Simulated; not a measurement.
# Zr3ZnN: what the fields show

Input file:

```
crystal:
  lattice:
    - [4.8395787274, 0.0, 0.0]
    - [-2.4197893637, 4.1911981215, 0.0]
    - [0.0, 0.0, 6.5858026703]
  atoms:
    - { symbol: Zr, position: [0.6666666667, 0.3333333333, 0.5306402044] }
    - { symbol: Zr, position: [0.3333333333, 0.6666666667, 0.5306402044] }
    - { symbol: Zr, position: [0.0, 0.0, 0.2665073139] }
    - { symbol: Zn, position: [0.0, 0.0, 0.7018584733] }
    - { symbol: "N", position: [0.0, 0.0, 0.9783447251] }
basis:
  ecutwfc: 420
kpoints:
  mp_grid: { grid: [12, 12, 6] }
  band_path:
    path:
      - [[0.0, 0.0, 0.0], [0.5, 0.0, 0.0], [0.33333333, 0.33333333, 0.0], [0.0, 0.0, 0.0], [0.0, 0.0, 0.5], [0.5, 0.0, 0.5], [0.33333333, 0.33333333, 0.5], [0.0, 0.0, 0.5]]
      - [[0.5, 0.0, 0.5], [0.5, 0.0, 0.0]]
      - [[0.33333333, 0.33333333, 0.5], [0.33333333, 0.33333333, 0.0]]
    npoints: 14
hamiltonian:
  xc: pbe
scf:
  occupations: { method: gaussian, width: 0.1 }
  n_extra_bands: 12
output:
  forces: true
  stress: true
  eigenvalues: true
  populations: true
  dos: { projected: true, de: 0.02, nscf_kmesh: { grid: [15, 15, 8] } }
  bader: true
  write_density: true
  write_potential: true
  elf: true
  volumetric_format: npy
```

Command:

```sh
dft run input.yaml --threads 1 --pin off --max-ram 2560MiB --backend cpu --events-out ev --progress --plain --runs-dir out
```

Below, planes, directions and counts refer to the conventional cell (a = 4.84 Å, b = 4.84 Å, c = 6.59 Å, α = 90.00°, β = 90.00°, γ = 120.00°).

Space group P6mm; a structure generated by program, which may or may not match a known phase; computed without spin polarisation.

These are results of DFT PBE, scalar-relativistic, plane waves, PAW, not measurements.

The density is the valence pseudo-density of a PAW calculation; it isn't the true density close to the nuclei.

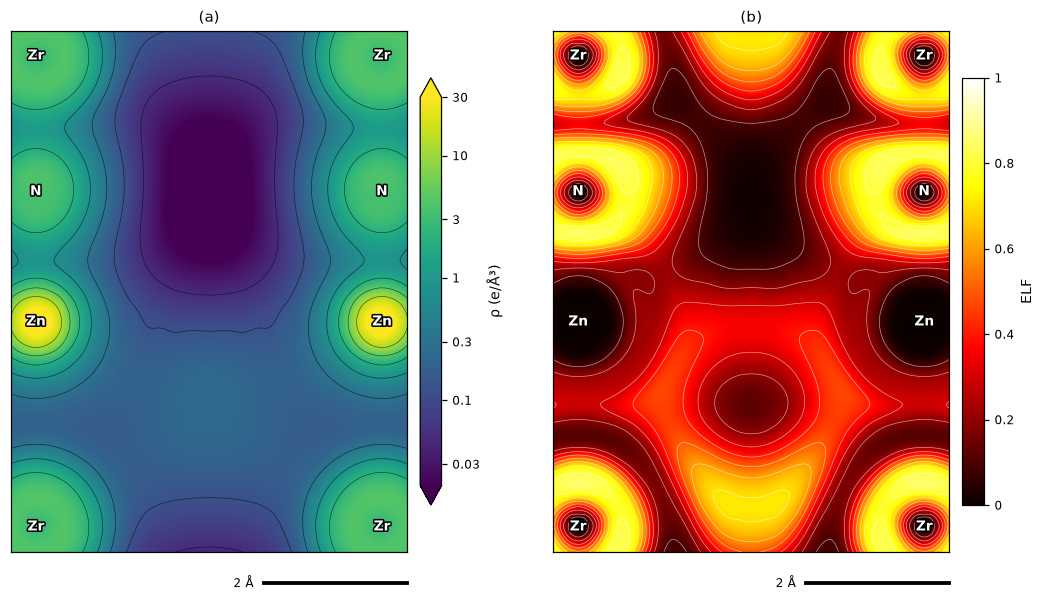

Figure 1. (a) valence charge density (pseudo); (b) ELF on the (010) plane of the conventional cell.

Question: Read the bonding off the picture.

Answer: The section cuts through Zr, Zn and N sites.
Zn–N (1.82 Å): ρ at the midpoint is about 0.93 e/Å³; the ELF peaks at about 0.85 in the valence shell of N, 0.6 Å from its nucleus, and is about 0.45 at the midpoint.
Zr–N (1.90 Å): ρ at the midpoint is about 1.2 e/Å³; the ELF peaks at about 0.80 in the valence shell of N, 0.5 Å from its nucleus, and drops to about 0.35 between the two atoms.
Between the atoms the lowest density in this plane is 0.008 e/Å³.
The ELF has a maximum of about 0.70 in the space between the atoms, on no atom or two-centre bond.
The features right at Zr lie inside the PAW spheres, where the map follows smoothed inner orbitals and isn't to be read closely.

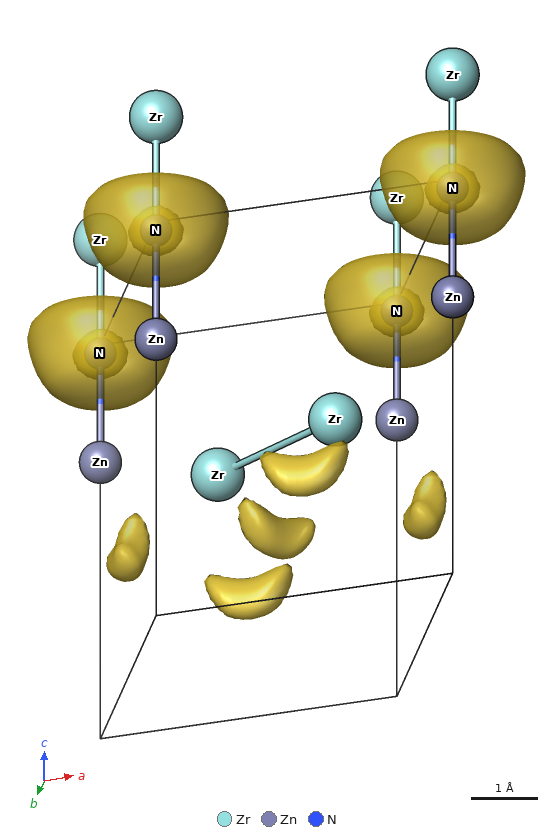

Figure 2. Isosurface of the ELF at 0.65 (yellow), seen at an oblique angle. Only the valence region is drawn (cores and ρ < 0.01 e/Å³ removed). Sticks mark near contacts.

Question: Where are the electrons localised?

Answer: At this value the surface marks out one region wrapped around N (its valence shell) and three pockets between the atoms, centred on no nucleus (multi-centre or interstitial), counted in one cell of 5 atoms. Any copies at cell faces, edges or corners count once.

Question: Metal or insulator at this level of theory?

Answer: It is metallic or semimetallic at this level of theory: no gap opens.

Question: How much charge does the calculation move between the atoms?

Answer: Electrons move from Zr towards N. Bader charges: Zr +0.06 to +1.31, Zn −0.17 and N −1.27 e.

The PBE single point behind this (5 atoms in its input) took 3.4 min of wall time on one thread of Arm Neoverse V1, with a peak memory of 0.71 GiB. The host was shared, so the time is rough. The program was a development build.
